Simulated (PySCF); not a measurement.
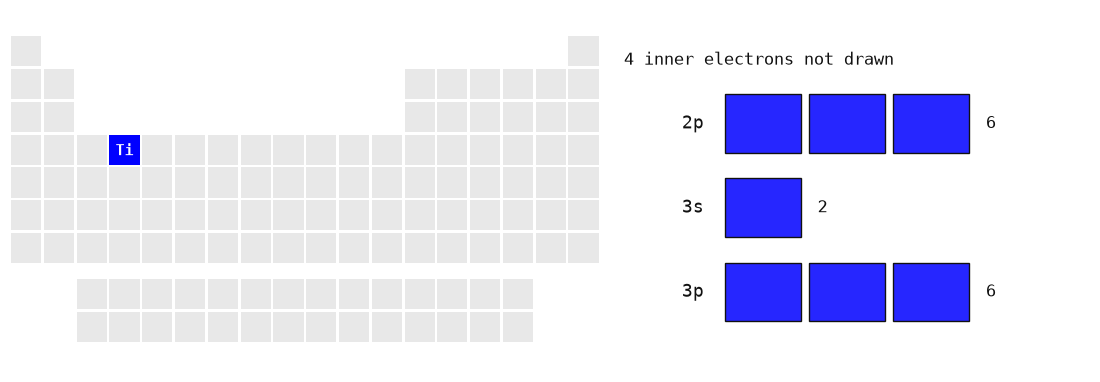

Fig. 1: Left, the place of titanium in the periodic table; right, the outer shells of the nominal configuration: a box for each of the 2l + 1 orbitals, shaded by the share of the shell that is filled, with the electron count at the right.

# Ti⁴⁺: atomic calculation

Ti⁴⁺, configuration 1s2 2s2 2p6 3s2 3p6, multiplicity 1. Computed at this level: unrestricted BLYP, even-tempered 19s13p5d5f, non-relativistic, point nucleus (PySCF).

## Input
```python
from pyscf import gto, scf, dft, mp, cc
mol = gto.M(atom="Ti 0 0 0", charge=4, spin=0, symmetry="D2h",
            basis=gto.etbs([(0, 19, 0.13, 2.5), (1, 13, 0.17, 2.5), (2, 5, 2.3, 2.7), (3, 5, 3.5, 2.7)]))
mf = dft.UKS(mol, xc="BLYP")
mf.irrep_nelec = {'Ag': (3, 3), 'B1u': (2, 2), 'B2u': (2, 2), 'B3u': (2, 2)}
mf.kernel()
```

The script is an equivalent of what the driver set up; the driver started from orbitals of its own, so the log can be shorter than this script's would be, and it computed the properties (radii, ⟨L²⟩, response) afterwards. It held the occupations shell by shell, which the script's counts by irreducible representation don't always enforce.

Hardware: 1 CPU thread, shared host.

## Output (extracts)
```
damping factor = 0
level_shift factor = 0
DIIS = <class 'pyscf.scf.diis.CDIIS'>
diis_start_cycle = 1
diis_space = 10
diis_damp = 0
SCF conv_tol = 1e-09
SCF conv_tol_grad = None
number electrons alpha = 9  beta = 9
XC functionals = BLYP
    A. D. Becke.,  Phys. Rev. A 38, 3098 (1988)
    C. Lee, W. Yang, and R. G. Parr.,  Phys. Rev. B 37, 785 (1988)
    B. Miehlich, A. Savin, H. Stoll, and H. Preuss.,  Chem. Phys. Lett. 157, 200 (1989)
cycle= 1 E= -845.982134292388  delta_E= -0.0124  |g|= 0.0184  |ddm|= 0.0623
cycle= 2 E= -845.982174994909  delta_E= -4.07e-05  |g|= 0.00906  |ddm|= 0.0122
cycle= 3 E= -845.982184724874  delta_E= -9.73e-06  |g|= 0.000673  |ddm|= 0.00322
cycle= 4 E= -845.982184734393  delta_E= -9.52e-09  |g|= 6.32e-05  |ddm|= 7.45e-05
cycle= 5 E= -845.982184735076  delta_E= -6.83e-10  |g|= 3.78e-07  |ddm|= 2.94e-05
converged SCF energy = -845.982184735076  <S^2> = -8.8817842e-15  2S+1 = 1
```

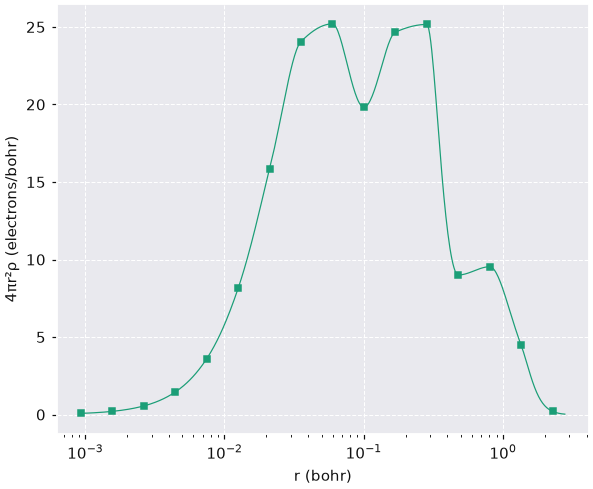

Fig. 2: Spherically averaged radial density 4πr²ρ of the mean field; markers are the stored points, which are sparse, and the line is a monotone interpolation between them. The largest stored value is 25.2 electrons/bohr at r = 0.060 bohr. Root-mean-square radii of the shells: 1s 0.0813, 2p 0.323, 2s 0.356, 3s 1.05, 3p 1.11 bohr.

## Key numbers

- outcome: converged
- total energy: −845.982185 hartree
- kinetic energy: 845.319122 hartree
- SCF iterations: 5
- CPU time: 0.77 s (integrals apart)
